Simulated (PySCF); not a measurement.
## Excited-state calculation of C$_{4}$H$_{3}$F$_{3}$O$_{2}$

The run: excited-state calculation of C$_{4}$H$_{3}$F$_{3}$O$_{2}$. Method and program: TDA revPBE/pcseg-1, vertical, gas phase, core orbitals frozen in the response (PySCF 2.14.0).

The geometry comes from this level: GFN2-xTB. It belongs to a series of runs on one base structure; here: revPBE/pcseg-1; 1 states, TDA; grid level 4.

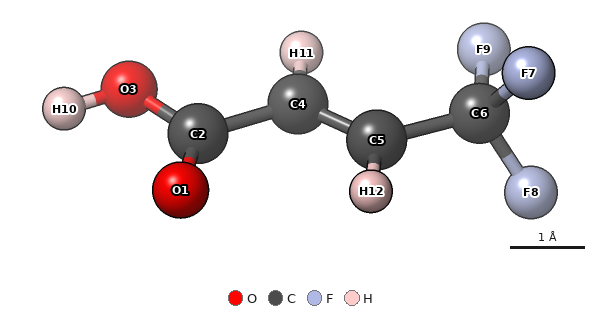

Figure 1. The structure (ball-and-stick view, seen at a tilt; atoms are numbered from 1 in the order of the input). Bond lengths as drawn: C–C 1.33 to 1.50 Å, C–F 1.34 Å, C–H 1.08 Å, C–O 1.20 to 1.33 Å and H–O 0.97 Å.

The input
```
{"job": {"kind": "uv", "xc": "revPBE", "basis": "pcseg-1", "nstates": 1, "ntriplets": 0, "tda": true, "grid": 4}, "charge": 0, "multiplicity": 1}
O     -2.105659    -0.970692    -0.638203
C     -1.791896    -0.093059     0.119327
O     -2.668625     0.673736     0.767433
C     -0.394150     0.282555     0.459646
C      0.628313    -0.366000    -0.079928
C      2.060983    -0.042430     0.216615
F      2.709187    -1.097416     0.735586
F      2.730169     0.303979    -0.894560
F      2.208102     0.965530     1.084763
H     -3.579648     0.424744     0.542955
H     -0.275708     1.098323     1.157078
H      0.480130    -1.179956    -0.776090
```

The first line tells a small driver script what to run in PySCF; the rest is the geometry in Å.

Hardware: 1 CPU thread, shared host.

Launch command:
```bash
OMP_NUM_THREADS=1 python <driver script> task.json out
```

Output
```
coarse grid: 11640 points
cycle   1  E = -603.5355581120  dE =  1.561e+00  |g| = 1.166e+00  |ddm| = 3.740e+00
cycle   2  E = -602.4795901326  dE =  1.056e+00  |g| = 2.570e+00  |ddm| = 3.435e+00
cycle   3  E = -603.6999539283  dE = -1.220e+00  |g| = 6.482e-01  |ddm| = 2.891e+00
cycle   4  E = -603.7840165187  dE = -8.406e-02  |g| = 1.180e-01  |ddm| = 5.941e-01
cycle   5  E = -603.7851286767  dE = -1.112e-03  |g| = 8.127e-02  |ddm| = 1.588e-01
cycle   6  E = -603.7866711432  dE = -1.542e-03  |g| = 2.524e-02  |ddm| = 9.077e-02
cycle   7  E = -603.7868148346  dE = -1.437e-04  |g| = 9.779e-03  |ddm| = 3.036e-02
cycle   8  E = -603.7868393232  dE = -2.449e-05  |g| = 2.296e-03  |ddm| = 9.942e-03
cycle   9  E = -603.7868403449  dE = -1.022e-06  |g| = 5.868e-04  |ddm| = 2.432e-03
final grid: 304584 points
cycle  10  E = -603.9137774358  dE = -2.514e-05  |g| = 1.705e-02  |ddm| = 4.218e-02
cycle  11  E = -603.9135235934  dE =  2.538e-04  |g| = 3.967e-02  |ddm| = 4.860e-02
cycle  12  E = -603.9138259953  dE = -3.024e-04  |g| = 6.953e-03  |ddm| = 3.751e-02
cycle  13  E = -603.9138356837  dE = -9.688e-06  |g| = 8.700e-04  |ddm| = 5.872e-03
cycle  14  E = -603.9138358128  dE = -1.291e-07  |g| = 2.810e-04  |ddm| = 8.673e-04
cycle  15  E = -603.9138358256  dE = -1.283e-08  |g| = 1.571e-04  |ddm| = 3.743e-04
cycle  16  E = -603.9138358323  dE = -6.713e-09  |g| = 2.677e-05  |ddm| = 1.700e-04
cycle  17  E = -603.9138358325  dE = -1.532e-10  |g| = 9.366e-06  |ddm| = 2.981e-05
```

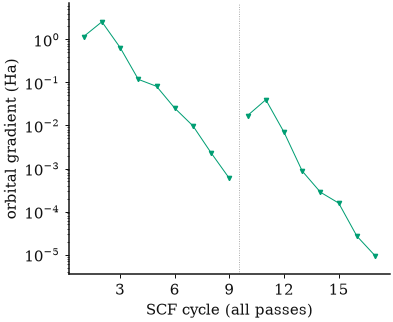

Figure 2. Convergence of the self-consistent field: orbital gradient against the SCF cycle. The dotted line marks the change from a coarse to the final integration grid. The first 9 cycles use a coarse grid, the final grid takes over at cycle 10, and the field converges after 17 cycles in all.

```
converged SCF energy = -603.9138358325

Static polarisability (au): isotropic 51.030, principal 29.804 48.352 74.935

Singlet excitations
state   eV       nm        f      main configurations
  1   3.9574    313.3   0.00010   H->L 1.00
```

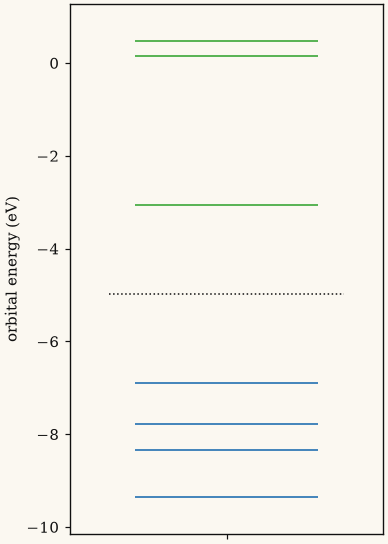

Figure 3. Orbital energies near the frontier; the dotted line parts filled from empty levels, and levels within 0.02 eV of each other stand side by side. Highest filled −6.90 eV, lowest empty −3.06 eV, 3.84 eV apart.

Summary

```tsv
quantity	value
outcome	converged
total energy	−603.913836 hartree
HOMO	−6.90 eV
LUMO	−3.06 eV
dipole moment	2.21 D
mean polarisability	51.03 a.u.
lowest excitation	3.96 eV
wall time	20 s
peak memory	0.51 GiB
```

Settings noted for this run: revPBE/pcseg-1; 1 states, TDA; grid level 4.

Hardware used: one thread of Intel Xeon 6975P-C. The machine was shared with other jobs.
